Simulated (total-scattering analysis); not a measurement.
# Liquid BeF₂: neighbours and angles

72 atoms of liquid BeF₂ at 1650 K were simulated by ab initio molecular dynamics, DFT, PBE, plane waves, PAW, Nose-Hoover chain, no spin, fixed volume, run in the unnamed code. The density is 1.95 g/cm³, the mean pressure 0.8 GPa. All curves are averages over 1.1 ps. Such a short run of a small cell gives bond lengths well, but not slow rearrangements or the number of rare bonds. How it was made: a classical melt of SiO2 with the elements renamed and the cell rescaled, run at 1650 K first.

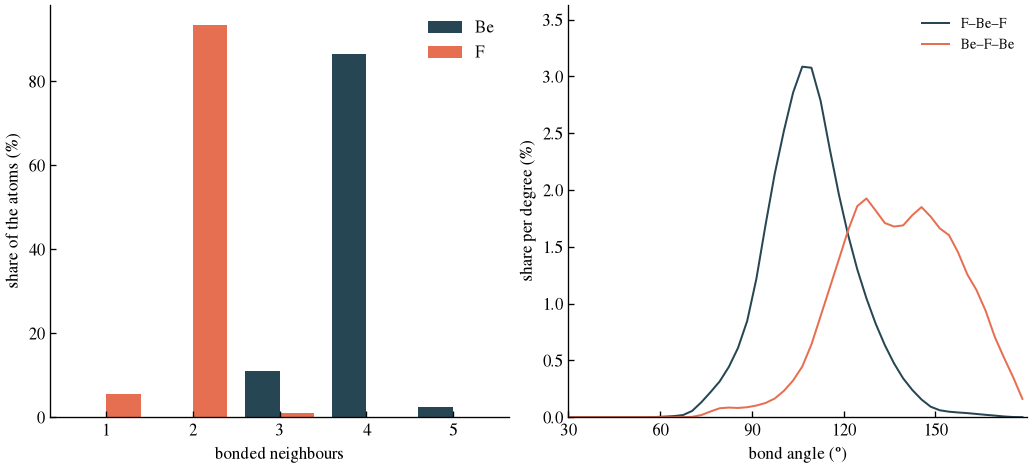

Two atoms count as bonded up to 2.40 Å for Be–F, the first minimum of their pair function; no other pairs are counted. 86 % of the Be atoms have four neighbours (3.91 on average). 94 % of the F atoms have two neighbours (1.96 on average). The F–Be–F angle is most often about 108°, near the 109.5° in a regular tetrahedron. The Be–F–Be angle is most common between 122° and 154°.

Cost of the run (unnamed code, dynamics of 935 steps, PBE, BeF2, 72 atoms, k-mesh 1×1×1, cutoff 420 eV): 55 min of wall time on 4 threads of Arm Neoverse V2, shared host.
